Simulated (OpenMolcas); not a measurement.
**C5H8O2 (methyl methacrylate), step by step**

Wanted: the energy (HF/ANO-R0), then the energy (CASSCF(2,2)/ANO-R1), then the energy along one coordinate (CASPT2(2,2)/ANO-R1), then the energy along one coordinate (SC-NEVPT2(2,2)/ANO-R1), then the energy along one coordinate (MC-PDFT[tPBE](2,2)/ANO-R1) of C5H8O2 (methyl methacrylate). 

The calculation is run with OpenMolcas 26.06.

### 1 Starting point

C5H8O2: 15 atoms, total charge 0, spin state singlet. As SMILES, `C=C(C)C(=O)OC`. Geometry: relaxed at PBE0-D4/def2-TZVP. This is one conformer, not always the lowest.

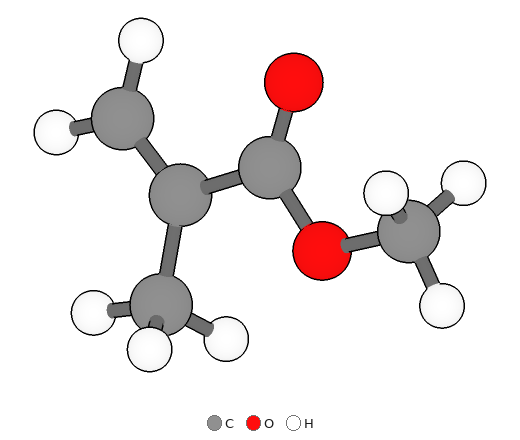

The structure, seen from a chosen angle (carbon grey, oxygen red, hydrogen white).

### 2 The energy at HF/ANO-R0 (sfX2C) (run 1)

input.xyz reads:

```xyz
15

C     -2.115470     0.766080     0.491160
C     -0.980280     0.074110     0.472930
C     -0.703860    -1.102000     1.351370
C      0.066050     0.518890    -0.491900
O     -0.031390     1.446280    -1.252800
O      1.161360    -0.251450    -0.416360
C      2.212190     0.104920    -1.305790
H     -2.923090     0.503830     1.164690
H     -2.251020     1.610120    -0.173900
H     -0.492270    -1.995320     0.759000
H      0.174660    -0.928530     1.977370
H     -1.558440    -1.305430     1.997330
H      1.876680     0.039980    -2.341850
H      3.014700    -0.605400    -1.119350
H      2.550210     1.123900    -1.111900
```

step1.input reads:

```
>>> EXPORT MOLCAS_PRINT=2
&GATEWAY
Coord
input.xyz
Basis
ANO-R0
Group
NoSym
&SEWARD
&SCF
PrOrbitals
0
&LOCALISATION
Occupied
Freeze
Pipek-Mezey
&LOCALISATION
FileOrb
$Project.LocOrb
Virtual
Pipek-Mezey
```

Launch:

```bash
$ export MOLCAS_MEM=1860
$ pymolcas step1.input > step1.log
```

The program printed:

```text
--- Start Module: gateway ---
[...]
--- Stop Module: gateway /rc=_RC_ALL_IS_WELL_ ---
[...]
      Basis functions           43
[...]
       Convergence after  13 Iterations
[...]
::    Total SCF energy                               -342.8483015451
[...]
      Total spin, S                                     0.0000000000
[...]
      Total electronic charge=   54.000000
      Total            charge=   -0.000000
[...]
      Dipole Moment (debye):
      Origin of the operator (angstrom)=    0.0021    0.2187   -0.1931
                   X=  6.0283E-01               Y= -6.5936E-01               Z=  2.4844E-01           Total=  9.2730E-01
      Quadrupole Moment (debye*angstrom):
[...]
--- Start Module: localisation ---
[...]
--- Stop Module: localisation /rc=_RC_ALL_IS_WELL_ ---
--- Start Module: localisation ---
[...]
--- Stop Module: localisation /rc=_RC_ALL_IS_WELL_ ---
[...]
```

It took 8.1 s on 1 thread of AMD EPYC 7R43 (Zen 3), shared host; peak memory 0.41 GiB.

### 3 The energy at CASSCF(2,2)/ANO-R1 (sfX2C, RICD fitting) (run 2)

input.xyz is that of step 2.

step2.inp reads:

```
&GATEWAY
  Coord=input.xyz
  Basis=ANO-R0
  Group=NoSym

&SEWARD

&RASSCF
  FileOrb=$CurrDir/step1.LocOrb
  Alter=2
  1 23 27
  1 28 32
  Spin=1
  Nactel=2 0 0
  Inactive=26
  Ras2=2
  OrbListing=Nothing
>>> COPY $Project.RunFile RUNFIL1
>>> COPY $Project.RasOrb INPORB

&GATEWAY
  Coord=input.xyz
  Basis=ANO-R1
  Group=NoSym
  RICD

&SEWARD
>>> COPY $Project.RunFile RUNFIL2

&EXPBAS

&RASSCF
  FileOrb=$Project.ExpOrb
  Spin=1
  Nactel=2 0 0
  Inactive=26
  Ras2=2
  OrbListing=Nothing
  OrbAppear=Compact
```

Launch:

```bash
$ export MOLCAS_MEM=1860
$ pymolcas step2.inp > step2.log
```

The program printed:

```text
--- Start Module: gateway ---
[...]
      Basis functions           43
[...]
      Number of active orbitals                  2
[...]
      Spin quantum number                      0.0
[...]
      Active orbitals                            2
[...]
      Number of CSFs                             3
[...]
      Number of root(s) required                 1
[...]
      Convergence after 11 iterations
[...]
      printout of CI-coefficients larger than  0.05 for root  1
      energy=    -342.858806
      conf/sym  11     Coeff  Weight
             1  20   0.99598 0.99198
             3  02  -0.08955 0.00802
      Natural orbitals and occupation numbers for root  1
      sym 1:   1.983960   0.016040
      ************************************************************************************************************************
      *                                                    Final results                                                     *
[...]
::    RASSCF root number  1 Total energy:   -342.85880625
[...]
      Basis functions          138
[...]
      Convergence after 15 iterations
[...]
      Natural orbitals and occupation numbers for root  1
      sym 1:   1.983555   0.016445
      ************************************************************************************************************************
      *                                                    Final results                                                     *
[...]
::    RASSCF root number  1 Total energy:   -344.02002760
[...]
      Total electronic charge=   54.000000
      Total            charge=   -0.000000
[...]
      Dipole Moment (debye):
      Origin of the operator (angstrom)=    0.0021    0.2187   -0.1931
                   X=  3.7058E-01               Y= -1.5144E+00               Z=  1.1274E+00           Total=  1.9240E+00
      Quadrupole Moment (debye*angstrom):
[...]
```

Wall time 30 s (1 thread of AMD EPYC 7R43 (Zen 3), shared host); peak memory 0.41 GiB.

### 4 The energy along one coordinate at CASPT2(2,2)/ANO-R1 (sfX2C, RICD fitting, ipea shift 0.25 Eh, pt2 variant SS) (run 3)

step3.inp reads:

```
* C5H8O2 CASPT2
>>> EXPORT MOLCAS_PRINT=2
>>> COPY $CurrDir/step2.RasOrb $Project.RasOrb
>>> ForEach K in (1, 2, 3, 4, 5, 6, 7, 8, 9)
&GATEWAY
Coord = $CurrDir/point$K.xyz
Basis = ANO-R1
Group = NoSym
RICD
&SEWARD
&RASSCF
FileOrb = $Project.RasOrb
Spin = 1
Nactel = 2 0 0
Inactive = 26
Ras2 = 2
OrbListing = Nothing
OrbAppear = Compact
&CASPT2
Imaginary = 0.2
Frozen = 7
>>> EndDo
```

Launch:

```bash
$ export MOLCAS_MEM=1860
$ pymolcas step3.inp > step3.log
```

The program printed:

```text
[...]
      Basis functions          138
[...]
      Number of active orbitals                  2
[...]
      Spin quantum number                      0.0
[...]
      Active orbitals                            2
[...]
      Number of CSFs                             3
[...]
      Number of root(s) required                 1
[...]
      Convergence after  9 iterations
[...]
      printout of CI-coefficients larger than  0.05 for root  1
      energy=    -344.008632
      conf/sym  11     Coeff  Weight
             1  20   0.99713 0.99428
             3  02  -0.07566 0.00572
      Natural orbitals and occupation numbers for root  1
      sym 1:   1.988551   0.011449
      ************************************************************************************************************************
      *                                                    Final results                                                     *
[...]
::    RASSCF root number  1 Total energy:   -344.00863211
[...]
::    CASPT2 Root  1     Total energy:   -345.06454783
[...]
      Convergence after  9 iterations
[...]
      Natural orbitals and occupation numbers for root  1
      sym 1:   1.983545   0.016455
      ************************************************************************************************************************
      *                                                    Final results                                                     *
[...]
      Convergence after 10 iterations
[...]
      Convergence after 10 iterations
[...]
      Convergence after 10 iterations
[...]
::    RASSCF root number  1 Total energy:   -343.85498504
[...]
::    CASPT2 Root  1     Total energy:   -344.90069995
[...]
      Convergence after 10 iterations
[...]
::    RASSCF root number  1 Total energy:   -343.84478818
[...]
      Reference weight:           0.74911
[...]
::    CASPT2 Root  1     Total energy:   -344.88774347
[...]
```

It took 3.5 min on 1 thread of AMD EPYC 7R43 (Zen 3), shared host; peak memory 0.16 GiB.

The scan, from its lowest point:

| H8–C1 (Å) | energy (kJ/mol) |
| --- | --- |
| 0.975 | 28.3 |
| 1.084 | 0.0 |
| 1.192 | 14.3 |
| 1.355 | 73.7 |
| 1.572 | 173.7 |
| 1.842 | 287.9 |
| 2.168 | 387.4 |
| 2.601 | 458.5 |
| 3.251 | 492.5 |

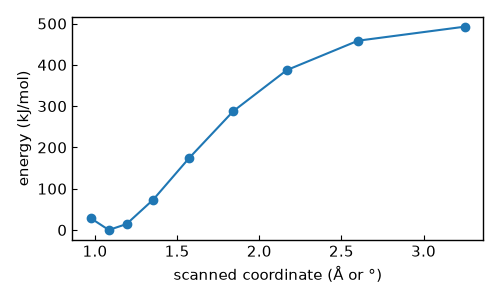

Energy along the scan.

### 5 An energy scan at SC-NEVPT2(2,2)/ANO-R1 (sfX2C, RICD fitting, pt2 variant SC-NEVPT2) (run 4)

step4.input reads:

```
>>> COPY $CurrDir/step2.RasOrb $Project.RasOrb
>>> ForEach K in (1, 2, 3, 4, 5, 6, 7, 8, 9)

&GATEWAY
 Coord
 $CurrDir/point$K.xyz
 Basis
 ANO-R1
 Group
 NoSym
 RICD

&SEWARD

&RASSCF
 FileOrb
 $Project.RasOrb
 Spin
 1
 Nactel
 2 0 0
 Inactive
 26
 Ras2
 2
 OrbListing
 Nothing
 OrbAppear
 Compact

&CASPT2
 SC-NEVPT2
 Frozen
 7
>>> EndDo
```

Launch:

```bash
$ export MOLCAS_MEM=1860
$ pymolcas step4.input > step4.log
```

The program printed:

```text
--- Start Module: gateway ---
[...]
      Basis functions          138
[...]
      Number of active orbitals                  2
[...]
      Spin quantum number                      0.0
[...]
      Active orbitals                            2
[...]
      Number of CSFs                             3
[...]
      Number of root(s) required                 1
[...]
      Convergence after  9 iterations
[...]
      printout of CI-coefficients larger than  0.05 for root  1
      energy=    -344.008632
      conf/sym  11     Coeff  Weight
             1  20   0.99713 0.99428
             3  02  -0.07566 0.00572
      Natural orbitals and occupation numbers for root  1
      sym 1:   1.988551   0.011449
      ************************************************************************************************************************
      *                                                    Final results                                                     *
[...]
::    RASSCF root number  1 Total energy:   -344.00863211
[...]
::    SC-NEVPT2 Root  1     Total energy:   -345.06087078
[...]
      Convergence after  9 iterations
[...]
      Natural orbitals and occupation numbers for root  1
      sym 1:   1.983545   0.016455
      ************************************************************************************************************************
      *                                                    Final results                                                     *
[...]
      Convergence after 10 iterations
[...]
      Convergence after 10 iterations
[...]
      Convergence after 10 iterations
[...]
::    RASSCF root number  1 Total energy:   -343.85498504
[...]
::    SC-NEVPT2 Root  1     Total energy:   -344.89699242
[...]
      Convergence after 10 iterations
[...]
::    RASSCF root number  1 Total energy:   -343.84478818
[...]
::    SC-NEVPT2 Root  1     Total energy:   -344.88442199
[...]
```

Wall time 3.1 min (1 thread of AMD EPYC 7R43 (Zen 3), shared host); peak memory 0.16 GiB.

The scan, from its lowest point:

| H8–C1 (Å) | energy (kJ/mol) |
| --- | --- |
| 0.975 | 29.2 |
| 1.084 | 0.0 |
| 1.192 | 13.5 |
| 1.355 | 71.9 |
| 1.572 | 171.4 |
| 1.842 | 286.3 |
| 2.168 | 387.5 |
| 2.601 | 459.5 |
| 3.251 | 492.5 |

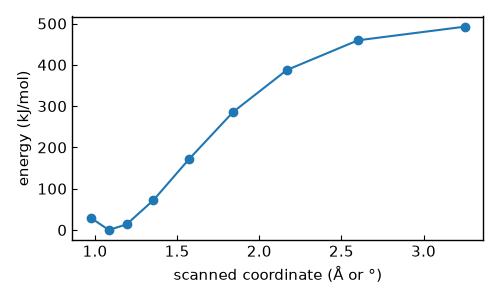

Energy along the scan.

### 6 The energy along one coordinate at MC-PDFT[tPBE](2,2)/ANO-R1 (sfX2C, RICD fitting) (run 5)

step5.inp reads:

```
* C5H8O2 MC-PDFT
>>> EXPORT MOLCAS_PRINT=2
>>> COPY $CurrDir/step2.RasOrb $Project.RasOrb
>>> ForEach K in (1, 2, 3, 4, 5, 6, 7, 8, 9)
&GATEWAY
Coord
$CurrDir/point$K.xyz
Basis
ANO-R1
Group
NoSym
RICD
&SEWARD
&RASSCF
FileOrb
$Project.RasOrb
Spin
1
Nactel
2 0 0
Inactive
26
Ras2
2
OrbListing
Nothing
OrbAppear
Compact
&MCPDFT
KSDFT
T:PBE
>>> EndDo
```

Launch:

```bash
$ export MOLCAS_MEM=1860
$ pymolcas step5.inp > step5.log
```

The program printed:

```text
--- Start Module: gateway ---
[...]
      Basis functions          138
[...]
      Number of active orbitals                  2
[...]
      Spin quantum number                      0.0
[...]
      Active orbitals                            2
[...]
      Number of CSFs                             3
[...]
      Number of root(s) required                 1
[...]
      Convergence after  9 iterations
[...]
      printout of CI-coefficients larger than  0.05 for root  1
      energy=    -344.008632
      conf/sym  11     Coeff  Weight
             1  20   0.99713 0.99428
             3  02  -0.07566 0.00572
      Natural orbitals and occupation numbers for root  1
      sym 1:   1.988551   0.011449
      ************************************************************************************************************************
      *                                                    Final results                                                     *
[...]
::    RASSCF root number  1 Total energy:   -344.00863211
[...]
::    MCPDFT root number  1 Total energy:   -345.58083521
[...]
      Convergence after  9 iterations
[...]
      Natural orbitals and occupation numbers for root  1
      sym 1:   1.983545   0.016455
      ************************************************************************************************************************
      *                                                    Final results                                                     *
[...]
      Convergence after 10 iterations
[...]
      Convergence after 10 iterations
[...]
      Convergence after 10 iterations
[...]
::    RASSCF root number  1 Total energy:   -343.85498504
[...]
::    MCPDFT root number  1 Total energy:   -345.40882438
[...]
      Convergence after 10 iterations
[...]
::    RASSCF root number  1 Total energy:   -343.84478818
[...]
::    MCPDFT root number  1 Total energy:   -345.39509324
[...]
```

Wall time 3.1 min (1 thread of AMD EPYC 7R43 (Zen 3), shared host); peak memory 0.1 GiB.

The scan, from its lowest point:

| H8–C1 (Å) | energy (kJ/mol) |
| --- | --- |
| 0.975 | 28.9 |
| 1.084 | 0.0 |
| 1.192 | 13.4 |
| 1.355 | 71.7 |
| 1.572 | 172.1 |
| 1.842 | 290.8 |
| 2.168 | 399.6 |
| 2.601 | 480.5 |
| 3.251 | 516.6 |

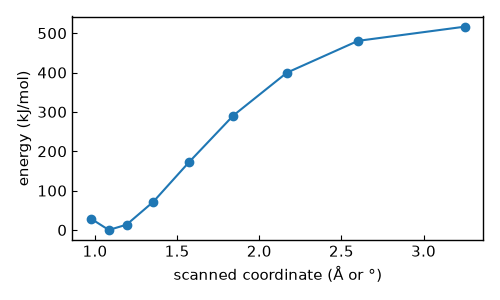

Energy along the scan.

### 7 Results

```
                                                   quantity          value
                             run 1, HF/ANO-R0: total energy  -342.84830 Eh
                            run 1, HF/ANO-R0: dipole moment         0.93 D
                              run 1, HF/ANO-R0: HOMO energy      -11.00 eV
                              run 1, HF/ANO-R0: LUMO energy        3.26 eV
                            run 1, HF/ANO-R0: HOMO–LUMO gap       14.26 eV
                    run 2, CASSCF(2,2)/ANO-R1: total energy  -344.02003 Eh
  run 2, CASSCF(2,2)/ANO-R1: dipole moment (CASSCF density)         1.92 D
       run 3, CASPT2(2,2)/ANO-R1: lowest energy of the scan  -345.07534 Eh
    run 4, SC-NEVPT2(2,2)/ANO-R1: lowest energy of the scan  -345.07199 Eh
run 5, MC-PDFT[tPBE](2,2)/ANO-R1: lowest energy of the scan  -345.59185 Eh
```

Mulliken charges (run 1, HF/ANO-R0) run from -0.85 on C3 to +0.31 on H14.
